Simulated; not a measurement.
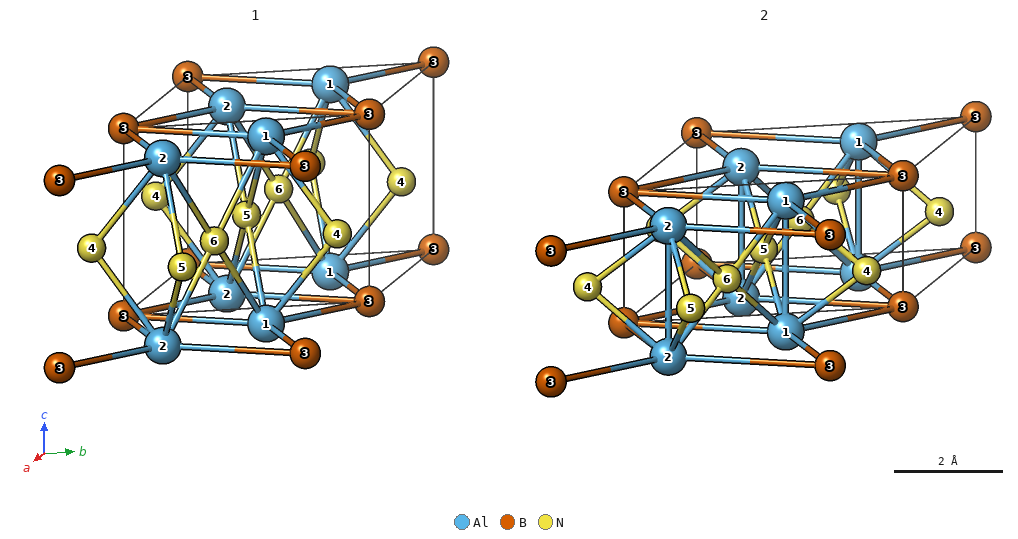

Two geometries of a crystal of Al₂BN₃ (a generated structure, set up in P6/mmm) (coarse preliminary run), drawn at one scale. One is the start of a relaxation, the other its converged end. Style: ball-and-stick. Shown: the cell of the calculation, repeated 2 × 1 × 1 with one cell outlined, slightly off an axis.

The calculation used DFT PBE, scalar-relativistic, plane waves, PAW. Set-up: plane-wave cutoff 420 eV; k-point mesh 6 × 6 × 6; occupations gaussian; smearing width 0.1 eV; no spin polarisation; cell and atoms relaxed; force threshold 0.04 eV/Å; at most 70 steps.

Which of the two is the end point?

Structure 2 is the relaxed one. No atom moves by more than 0.005 Å relative to the cell. Cell: a = b 4.729 → 5.371 Å (+13.6 %), c 3.554 → 2.485 Å (−30.1 %). Volume −9.8 %. Among the contacts that change: Al1–Al1 3.554 → 2.485 Å, Al1–B3 2.730 → 3.101 Å, Al1–N4 2.241 → 1.987 Å. Bond angles that change, for instance: Al1–N6–Al1 104.9° → 77.4°, Al1–N6–Al2 75.1° → 102.6°, N4–Al2–N4 104.9° → 77.4°. The space group stays P6/mmm (No. 191). After 15 accepted moves (20 points after the start) the energy has fallen by 4.632 eV per cell of the calculation. All forces vanish by symmetry, so only the cell relaxes. The pressure goes from −19.52 to 0.12 GPa. The line search rejected the trial steps at points 6, 13, 17 of the run, counted from 0. The SCF was repeated twice at an unchanged geometry on a basis and grid sized afresh for the cell, which shifted the energy by 90.3 meV per cell of the calculation at most. The run took 48 s on 1 thread of Arm Neoverse V1, on a shared host, peak memory 0.33 GiB.
